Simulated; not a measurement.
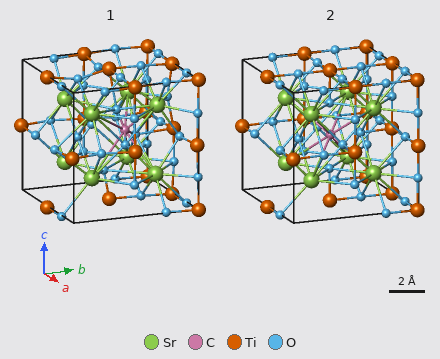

Two geometries of a defect cell of composition Sr₈CTi₇O₂₄ (cell charge −1), drawn at one scale. One is the start of a relaxation, the other its converged end. The picture is a ball-and-stick view of the cell of the calculation (origin shifted), seen slightly off an axis.

These are results of DFT, PBEsol, PAW, plane waves, not measurements. Settings: plane-wave cutoff 420 eV; k-point mesh 1 × 1 × 1; mesh shifted by (0.25, 0.25, 0.25); collinear spin; atoms relaxed in a fixed cell; force threshold 0.03 eV/Å; at most 80 steps.

Which one is relaxed?

Structure 1 is the relaxed one. After 18 accepted moves (21 points after the start) the energy has fallen by 6.692 eV per cell of the calculation. Largest force component: 1.2 eV/Å at the start, 0.01 eV/Å at the end. The line search rejected the trial steps at points 10, 12, 19 of the run. The atom that moves furthest is the C atom (0.94 Å along [2 2 1]). By element the largest moves are C 0.94 Å, O 0.55 Å, Sr 0.32 Å, Ti 0.12 Å. The lattice vectors keep their values. Some distances before and after: C–Sr 3.415 → 4.351 Å, C–O 1.948 → 2.846 Å, C–O 1.988 → 2.836 Å, C–O 1.935 → 1.290 Å. New bonds form: C–O (1.87 → 1.29 Å), C–O (1.91 → 1.29 Å), C–O (1.93 → 1.29 Å). Bond angles that change, for instance: Sr–O–Sr 179.9° → 157.8°, Ti–O–Ti 178.4° → 158.2°, Ti–O–Ti 178.6° → 158.4°.

Limits of the set-up: the periodic images lie only 7.8 Å apart, so the values are limited by the cell's size; the cell is charged, on a uniform background, and energies carry no finite-size correction.

Timing: the PBEsol relaxation behind this (40 atoms in its input) took 70 s on one NVIDIA H100 GPU, with 2 threads of AMD EPYC 7R13. Launch command: `dft run in.yaml --threads 2 --pin off --max-ram 20900MiB --runs-dir r --events-out ev --progress --plain --backend cuda --devices 0, --max-vram 18GiB`. The host was shared with other jobs. The program was a development build.
